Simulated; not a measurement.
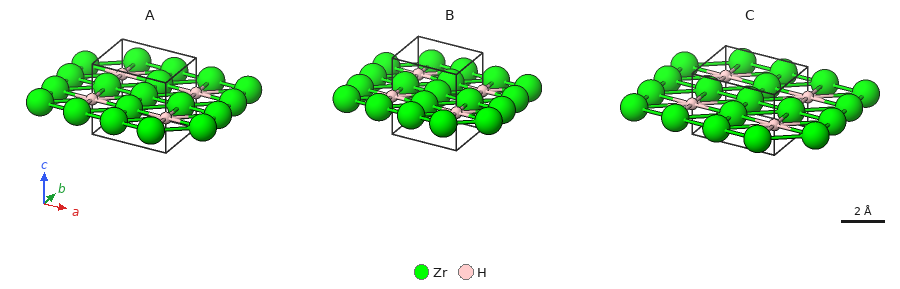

3 geometries from one relaxation of crystalline Zr₃H (a generated structure, set up in P6/mmm) (coarse preliminary run), in shuffled order. The picture is a ball-and-stick view of the cell of the calculation, seen from a free direction.

Theory: DFT PBE, scalar-relativistic, plane waves, PAW. (plane-wave cutoff 420 eV; k-point mesh 6 × 6 × 6; occupations gaussian; smearing width 0.1 eV; no spin polarisation; cell and atoms relaxed; force threshold 0.04 eV/Å; at most 70 steps)

> Order the frames from highest to lowest energy.

B, A, C. They are steps 0, 3, 12, at +2229 meV per atom, +376 meV per atom relative to the last. Over 9 accepted moves (12 points after the start) the energy falls by 2229 meV per atom. All forces vanish by symmetry, so only the cell relaxes. Pressure: 73.29 GPa at the start and 0.06 GPa at the end. The line search rejected the trial step at point 9 of the run, counted from 0. The SCF was repeated twice at an unchanged geometry on a basis and grid sized afresh for the cell, which shifted the energy by 24.8 meV per atom at most. The atoms keep their places relative to the cell (all moves are under 0.005 Å). The volume changes by +30.1 %, with a = b 4.430 → 5.663 Å (+27.8 %), c 3.726 → 2.967 Å (−20.4 %). Some distances before and after: Zr–Zr 3.726 → 2.967 Å, Zr–Zr 2.215 → 2.831 Å, H–Zr 2.215 → 2.831 Å. The space group stays P6/mmm (No. 191). The run took 68 s on 1 thread of Intel(R) Xeon(R) Processor @ 2.50GHz (Skylake/Cascade Lake) (shared host), peak memory 0.39 GiB.
